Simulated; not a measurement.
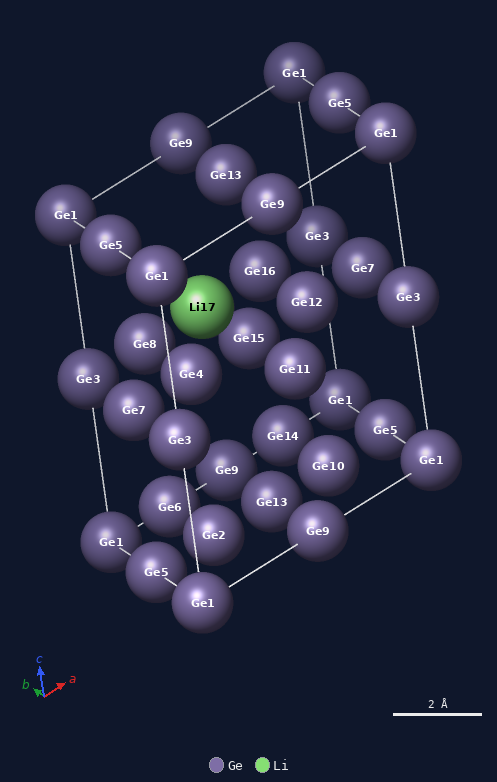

Figure 1. The input geometry (spheres-only view of the cell of the calculation, seen slightly off an axis; atoms are numbered from 1 in the order of the input). An atom can appear more than once, as a periodic image.

Molecular dynamics, with input and output: LiGe16 (part 1 of 3)

System: LiGe16 (defect cell, 17 atoms in the cell).
Method: DFT PBE-D3(BJ), scalar-relativistic, plane waves, PAW, no spin polarisation.

It belongs to a series of runs on one base structure; here: dynamics from the start. Figures and captions count atoms from 1; the log counts them from 0 in places.

Input file
```yaml
crystal:
  lattice:
    - [0.0, 5.66, 5.66]
    - [5.66, 0.0, 5.66]
    - [5.66, 5.66, 0.0]
  atoms:
    - { symbol: Ge, position: [-0.00208912, -0.00206848, 0.00234501] }
    - { symbol: Ge, position: [0.12266156, 0.12307713, 0.13154404] }
    - { symbol: Ge, position: [-0.00138925, 0.00193335, 0.50047115] }
    - { symbol: Ge, position: [0.12308594, 0.12356399, 0.62337935] }
    - { symbol: Ge, position: [-0.00252183, 0.50275784, 0.00230324] }
    - { symbol: Ge, position: [0.12794872, 0.62425056, 0.12398159] }
    - { symbol: Ge, position: [-0.00231978, 0.50282509, 0.49763988] }
    - { symbol: Ge, position: [0.1222166, 0.63310498, 0.62241722] }
    - { symbol: Ge, position: [0.50169585, -0.00201646, 0.00237031] }
    - { symbol: Ge, position: [0.62419335, 0.12714667, 0.12442919] }
    - { symbol: Ge, position: [0.50174502, -0.00179259, 0.49815857] }
    - { symbol: Ge, position: [0.62957643, 0.12367881, 0.62349013] }
    - { symbol: Ge, position: [0.50034568, 0.49952132, -0.0001169] }
    - { symbol: Ge, position: [0.62382936, 0.6242935, 0.12402299] }
    - { symbol: Ge, position: [0.50174361, 0.50284979, 0.49769121] }
    - { symbol: Ge, position: [0.62399318, 0.62448611, 0.62749512] }
    - { symbol: Li, position: [0.24727556, 0.25406788, 0.75072709] }
basis:
  ecutwfc: 420.0
kpoints:
  mp_grid: { grid: [2, 2, 2] }
hamiltonian:
  xc: pbe
  dispersion: d3bj
scf:
  occupations: { method: fermi_dirac, width: 0.05 }
  lower_state_search: "off"
md:
  timestep: 1
  n_steps: 160
  ensemble: nve
  temperature: 3000.0
  initial_velocities: maxwell_boltzmann
  seed: 288623
```

Run on 2 threads of Arm Neoverse V2, 24 GiB of memory available, shared host.

Command:
```bash
dft run input.yaml --threads 2 --pin off --max-ram 5120MiB --backend cpu --events-out ev --progress --plain --runs-dir out
```

The program's output
```
Warning: md: disabling space-group detection — thermal motion breaks the input geometry's symmetry, so no spatial operation reduces the k-mesh or symmetrises the density; time reversal is kept, so that k and −k are solved as one point where they differ and the mesh holds both, and exact exchange and, on two spinor components, a DFT+U term hold to it where the run has them: on two components no moment then forms, and a state that bears one, which a typed moment (crystal.atoms[].spin; refused beside efield: under a hybrid functional) reaches, can lie lower, under hf by electronvolts; crystal.symmetry.detect: false (a key that needs symmetry detection or time reversal refuses this as the deck is read) with time_reversal: false beside it drops time reversal too
Engine: dft, aarch64-unknown-linux-gnu
Pseudopotentials: kind: paw
Pseudopotential: Ge, paw, valence charge 14, recommended cutoff 420 eV (normal), Ge.paw
Pseudopotential: Li, paw, valence charge 3, recommended cutoff 420 eV (normal), Li.paw
Functional definition: PBE
  parameter kappa = 0.804
  parameter beta = 0.06672455060314922
  exchange = pbe_x(kappa = kappa, mu = beta*pi^2/3)
  correlation = pbe_c(beta = beta)
Crystal: 17 atoms, lattice volume = 362.643 Å³
Basis set: ecut = 420 eV, 7119 PW (Γ), exchange–correlation on 108×108×108 points (8 copies of the dense FFT grid, shifted against one another)
Bands: 137, of which v1, the nominal top of the filled ones, is band 114 counted from 1 (113 counted from 0)
Symmetry: 1 space group operations
k-points: 8
Non-local potential: Ge, projectors of the file, l = 0: 2, l = 1: 2, l = 2: 3, l = 3: 1
Non-local potential: Li, projectors of the file, l = 0: 3, l = 1: 2, l = 2: 1
PAW form: soft (Blöchl's): semilocal exchange-correlation on the pseudo side does not see the compensation charge
PAW one-centre angular grid: Ge, 590 points (default); XC on 64 Gauss nodes
PAW one-centre angular grid: Li, 110 points (default); XC on 64 Gauss nodes
Initial density: superposition of atomic densities (neutral atoms: chi_scale 0, normalization atom), corrected by the library's trained network
Initial wavefunctions: pseudopotential atomic-orbital guess
Functional: x = pbe(κ = 0.804, μ = 0.2195149727645171), c = pbe(β = 0.06672455060314922)
SCF iter   1: F=—  HF=-68927.217233 eV  |F-HF|=—  |Δ(HF+E_count)|=         —  Δρ=1.86e-3  dr2=3.32e-2  ethr=1.77e-3  ⟨swp⟩=5.9  Hψ=3916  notcnv=0  defer=1
preconditioner: auto → LDOS  [insulator: Δε(μ)=0.354 eV  Ē_g=22.504 eV  σ=0.050 eV  W_gap=0.60  n_scr=112 (ndim 8)  ℏωp=29.2 eV  f_vac=0.066  D(μ)=3.78/eV (n_scr^D=14)  ε∞_Penn≈2.7  β→1.0]
SCF iter   2: F=—  HF=-68927.208277 eV  |F-HF|=—  |Δ(HF+E_count)|=   8.96e-3  Δρ=1.85e-3  dr2=1.42e-2  ethr=1.46e-5  ⟨swp⟩=2.0  Hψ=2253  notcnv=0  defer=99
SCF iter   3: F=—  HF=-68927.200687 eV  |F-HF|=—  |Δ(HF+E_count)|=   7.59e-3  Δρ=2.78e-4  dr2=7.58e-4  ethr=6.25e-6  ⟨swp⟩=2.0  Hψ=1944  notcnv=0  defer=99
SCF iter   4: F=—  HF=-68927.200443 eV  |F-HF|=—  |Δ(HF+E_count)|=   2.44e-4  Δρ=7.92e-5  dr2=4.82e-5  ethr=3.34e-7  ⟨swp⟩=2.0  Hψ=1898  notcnv=0  defer=99
SCF iter   5: F=—  HF=-68927.200409 eV  |F-HF|=—  |Δ(HF+E_count)|=   3.42e-5  Δρ=3.40e-5  dr2=1.21e-5  ethr=2.13e-8  ⟨swp⟩=2.0  Hψ=1896  notcnv=0  defer=99
SCF iter   6: F=—  HF=-68927.200365 eV  |F-HF|=—  |Δ(HF+E_count)|=   4.43e-5  Δρ=8.69e-6  dr2=2.77e-7  ethr=5.32e-9  ⟨swp⟩=2.0  Hψ=1898  notcnv=0  defer=99
SCF iter   7: F=—  HF=-68927.200365 eV  |F-HF|=—  |Δ(HF+E_count)|=   2.54e-7  Δρ=2.70e-6  dr2=3.78e-8  ethr=1.22e-10  ⟨swp⟩=2.0  Hψ=1909  notcnv=0  defer=99
SCF iter   8: F=-68927.200365 eV  HF=-68927.200365 eV  |F-HF|=1.94e-9  |Δ(HF+E_count)|=   3.25e-8  Δρ=5.64e-7  dr2=1.65e-9  ethr=7.49e-12  ⟨swp⟩=4.0  Hψ=3199  notcnv=0
SCF 1 converged in 8 iterations: F = -68927.200365 eV  dr2 = 1.65e-9
  greatest PAW one-centre occupation: 1.000 electrons in one spin orbital (limit 2), on the Li atom at site 16 (counted from 0), in its partial waves of l = 0
md step     0: t =     0.00 fs  T =  3000.0 K  F+E_penalty+E_count = -68927.20036498 eV  E_kin = 6.204480 eV  conserved = -68920.99588503 eV  (8 SCF iters)
Initial density: handed on by an earlier stage of this run
Initial wavefunctions: those handed on with the density
iter 1 solved again at ethr=1.09e-6 eV; its pass at ethr=3.10e-3 eV (dr2=2.48e-3 eV) is discarded
SCF iter   1: F=—  HF=-68927.188120 eV  |F-HF|=—  |Δ(HF+E_count)|=         —  Δρ=9.81e-4  dr2=2.14e-3  ethr=1.09e-6  ⟨swp⟩=2.1  Hψ=5145  notcnv=0
preconditioner: auto → LDOS  [insulator: Δε(μ)=0.345 eV  Ē_g=22.455 eV  σ=0.050 eV  W_gap=0.62  n_scr=112 (ndim 8)  ℏωp=29.2 eV  f_vac=0.072  D(μ)=3.82/eV (n_scr^D=14)  ε∞_Penn≈2.7  β→1.0]
SCF iter   2: F=—  HF=-68927.188159 eV  |F-HF|=—  |Δ(HF+E_count)|=   3.89e-5  Δρ=3.24e-4  dr2=9.96e-4  ethr=9.44e-7  ⟨swp⟩=2.0  Hψ=2017  notcnv=0
SCF iter   3: F=—  HF=-68927.187893 eV  |F-HF|=—  |Δ(HF+E_count)|=   2.67e-4  Δρ=9.58e-5  dr2=9.53e-5  ethr=4.39e-7  ⟨swp⟩=2.8  Hψ=2028  notcnv=0
SCF iter   4: F=—  HF=-68927.187834 eV  |F-HF|=—  |Δ(HF+E_count)|=   5.89e-5  Δρ=2.12e-5  dr2=2.60e-6  ethr=4.20e-8  ⟨swp⟩=2.2  Hψ=1487  notcnv=0
SCF iter   5: F=—  HF=-68927.187800 eV  |F-HF|=—  |Δ(HF+E_count)|=   3.37e-5  Δρ=5.10e-6  dr2=8.58e-8  ethr=1.15e-9  ⟨swp⟩=2.0  Hψ=1964  notcnv=0
SCF iter   6: F=-68927.187800 eV  HF=-68927.187800 eV  |F-HF|=2.91e-10  |Δ(HF+E_count)|=   5.35e-8  Δρ=1.60e-6  dr2=9.79e-9  ethr=7.49e-12  ⟨swp⟩=4.0  Hψ=3847  notcnv=0
SCF 2 converged in 6 iterations: F = -68927.187800 eV  dr2 = 9.79e-9
md step     1: t =     1.00 fs  T =  2993.9 K  F+E_penalty+E_count = -68927.18780007 eV  E_kin = 6.191949 eV  conserved = -68920.99585079 eV  (6 SCF iters)
[... from here on the SCF iterations and repeated set-up lines of each step are left out, up to the last step ...]
SCF 3 converged in 6 iterations: F = -68927.153139 eV  dr2 = 1.05e-8
md step     2: t =     2.00 fs  T =  2977.2 K  F+E_penalty+E_count = -68927.15313886 eV  E_kin = 6.157338 eV  conserved = -68920.99580101 eV  (6 SCF iters)
md step     3: t =     3.00 fs  T =  2950.1 K  F+E_penalty+E_count = -68927.09707797 eV  E_kin = 6.101343 eV  conserved = -68920.99573470 eV  (6 SCF iters)
md step     4: t =     4.00 fs  T =  2913.2 K  F+E_penalty+E_count = -68927.02056257 eV  E_kin = 6.024911 eV  conserved = -68920.99565192 eV  (6 SCF iters)
md step     5: t =     5.00 fs  T =  2866.9 K  F+E_penalty+E_count = -68926.92478082 eV  E_kin = 5.929228 eV  conserved = -68920.99555329 eV  (4 SCF iters)
md step     6: t =     6.00 fs  T =  2812.0 K  F+E_penalty+E_count = -68926.81114781 eV  E_kin = 5.815708 eV  conserved = -68920.99543980 eV  (3 SCF iters)
md step     7: t =     7.00 fs  T =  2749.3 K  F+E_penalty+E_count = -68926.68128829 eV  E_kin = 5.685975 eV  conserved = -68920.99531308 eV  (3 SCF iters)
md step     8: t =     8.00 fs  T =  2679.6 K  F+E_penalty+E_count = -68926.53701261 eV  E_kin = 5.541834 eV  conserved = -68920.99517858 eV  (3 SCF iters)
md step     9: t =     9.00 fs  T =  2603.9 K  F+E_penalty+E_count = -68926.38023902 eV  E_kin = 5.385190 eV  conserved = -68920.99504898 eV  (4 SCF iters)
md step    10: t =    10.00 fs  T =  2523.0 K  F+E_penalty+E_count = -68926.21284715 eV  E_kin = 5.217913 eV  conserved = -68920.99493459 eV  (7 SCF iters)
md step    11: t =    11.00 fs  T =  2437.8 K  F+E_penalty+E_count = -68926.03656460 eV  E_kin = 5.041731 eV  conserved = -68920.99483330 eV  (4 SCF iters)
md step    12: t =    12.00 fs  T =  2349.1 K  F+E_penalty+E_count = -68925.85298939 eV  E_kin = 4.858254 eV  conserved = -68920.99473514 eV  (4 SCF iters)
md step    13: t =    13.00 fs  T =  2257.6 K  F+E_penalty+E_count = -68925.66369930 eV  E_kin = 4.669067 eV  conserved = -68920.99463252 eV  (3 SCF iters)
md step    14: t =    14.00 fs  T =  2164.1 K  F+E_penalty+E_count = -68925.47033040 eV  E_kin = 4.475805 eV  conserved = -68920.99452494 eV  (4 SCF iters)
md step    15: t =    15.00 fs  T =  2069.6 K  F+E_penalty+E_count = -68925.27458665 eV  E_kin = 4.280172 eV  conserved = -68920.99441462 eV  (3 SCF iters)
md step    16: t =    16.00 fs  T =  1974.7 K  F+E_penalty+E_count = -68925.07821610 eV  E_kin = 4.083914 eV  conserved = -68920.99430246 eV  (3 SCF iters)
md step    17: t =    17.00 fs  T =  1880.3 K  F+E_penalty+E_count = -68924.88298549 eV  E_kin = 3.888795 eV  conserved = -68920.99419002 eV  (3 SCF iters)
md step    18: t =    18.00 fs  T =  1787.4 K  F+E_penalty+E_count = -68924.69065453 eV  E_kin = 3.696575 eV  conserved = -68920.99407928 eV  (3 SCF iters)
md step    19: t =    19.00 fs  T =  1696.7 K  F+E_penalty+E_count = -68924.50294880 eV  E_kin = 3.508976 eV  conserved = -68920.99397266 eV  (3 SCF iters)
md step    20: t =    20.00 fs  T =  1609.0 K  F+E_penalty+E_count = -68924.32152604 eV  E_kin = 3.327654 eV  conserved = -68920.99387174 eV  (7 SCF iters)
md step    21: t =    21.00 fs  T =  1525.1 K  F+E_penalty+E_count = -68924.14794290 eV  E_kin = 3.154164 eV  conserved = -68920.99377910 eV  (3 SCF iters)
md step    22: t =    22.00 fs  T =  1445.7 K  F+E_penalty+E_count = -68923.98362224 eV  E_kin = 2.989925 eV  conserved = -68920.99369685 eV  (3 SCF iters)
md step    23: t =    23.00 fs  T =  1371.4 K  F+E_penalty+E_count = -68923.82982578 eV  E_kin = 2.836200 eV  conserved = -68920.99362618 eV  (3 SCF iters)
md step    24: t =    24.00 fs  T =  1302.6 K  F+E_penalty+E_count = -68923.68763142 eV  E_kin = 2.694063 eV  conserved = -68920.99356817 eV  (2 SCF iters)
md step    25: t =    25.00 fs  T =  1239.9 K  F+E_penalty+E_count = -68923.55791609 eV  E_kin = 2.564392 eV  conserved = -68920.99352379 eV  (3 SCF iters)
md step    26: t =    26.00 fs  T =  1183.6 K  F+E_penalty+E_count = -68923.44134360 eV  E_kin = 2.447850 eV  conserved = -68920.99349325 eV  (3 SCF iters)
md step    27: t =    27.00 fs  T =  1133.8 K  F+E_penalty+E_count = -68923.33835999 eV  E_kin = 2.344883 eV  conserved = -68920.99347701 eV  (2 SCF iters)
md step    28: t =    28.00 fs  T =  1090.7 K  F+E_penalty+E_count = -68923.24919263 eV  E_kin = 2.255719 eV  conserved = -68920.99347409 eV  (3 SCF iters)
md step    29: t =    29.00 fs  T =  1054.3 K  F+E_penalty+E_count = -68923.17385930 eV  E_kin = 2.180375 eV  conserved = -68920.99348420 eV  (3 SCF iters)
md step    30: t =    30.00 fs  T =  1024.4 K  F+E_penalty+E_count = -68923.11217852 eV  E_kin = 2.118673 eV  conserved = -68920.99350517 eV  (7 SCF iters)
md step    31: t =    31.00 fs  T =  1001.0 K  F+E_penalty+E_count = -68923.06379074 eV  E_kin = 2.070255 eV  conserved = -68920.99353622 eV  (3 SCF iters)
md step    32: t =    32.00 fs  T =   983.8 K  F+E_penalty+E_count = -68923.02817865 eV  E_kin = 2.034602 eV  conserved = -68920.99357617 eV  (2 SCF iters)
md step    33: t =    33.00 fs  T =   972.4 K  F+E_penalty+E_count = -68923.00469227 eV  E_kin = 2.011069 eV  conserved = -68920.99362282 eV  (3 SCF iters)
md step    34: t =    34.00 fs  T =   966.5 K  F+E_penalty+E_count = -68922.99257535 eV  E_kin = 1.998901 eV  conserved = -68920.99367430 eV  (3 SCF iters)
md step    35: t =    35.00 fs  T =   965.7 K  F+E_penalty+E_count = -68922.99099173 eV  E_kin = 1.997262 eV  conserved = -68920.99372979 eV  (2 SCF iters)
md step    36: t =    36.00 fs  T =   969.6 K  F+E_penalty+E_count = -68922.99904791 eV  E_kin = 2.005261 eV  conserved = -68920.99378717 eV  (3 SCF iters)
md step    37: t =    37.00 fs  T =   977.7 K  F+E_penalty+E_count = -68923.01581769 eV  E_kin = 2.021973 eV  conserved = -68920.99384518 eV  (3 SCF iters)
md step    38: t =    38.00 fs  T =   989.5 K  F+E_penalty+E_count = -68923.04036219 eV  E_kin = 2.046459 eV  conserved = -68920.99390284 eV  (2 SCF iters)
md step    39: t =    39.00 fs  T =  1004.7 K  F+E_penalty+E_count = -68923.07174780 eV  E_kin = 2.077789 eV  conserved = -68920.99395896 eV  (3 SCF iters)
md step    40: t =    40.00 fs  T =  1022.7 K  F+E_penalty+E_count = -68923.10906200 eV  E_kin = 2.115050 eV  conserved = -68920.99401233 eV  (7 SCF iters)
md step    41: t =    41.00 fs  T =  1043.1 K  F+E_penalty+E_count = -68923.15142705 eV  E_kin = 2.157364 eV  conserved = -68920.99406310 eV  (2 SCF iters)
md step    42: t =    42.00 fs  T =  1065.6 K  F+E_penalty+E_count = -68923.19800929 eV  E_kin = 2.203899 eV  conserved = -68920.99411047 eV  (3 SCF iters)
md step    43: t =    43.00 fs  T =  1089.8 K  F+E_penalty+E_count = -68923.24802975 eV  E_kin = 2.253875 eV  conserved = -68920.99415429 eV  (3 SCF iters)
md step    44: t =    44.00 fs  T =  1115.3 K  F+E_penalty+E_count = -68923.30076810 eV  E_kin = 2.306575 eV  conserved = -68920.99419337 eV  (2 SCF iters)
md step    45: t =    45.00 fs  T =  1141.8 K  F+E_penalty+E_count = -68923.35557067 eV  E_kin = 2.361342 eV  conserved = -68920.99422842 eV  (3 SCF iters)
md step    46: t =    46.00 fs  T =  1169.0 K  F+E_penalty+E_count = -68923.41185054 eV  E_kin = 2.417592 eV  conserved = -68920.99425870 eV  (2 SCF iters)
```

Timing: the PBE-D3(BJ) dynamics run behind this (17 atoms in its input) took 16 min on 2 threads of Arm Neoverse V2. The machine was shared, so the time is rough. The program was a development build.
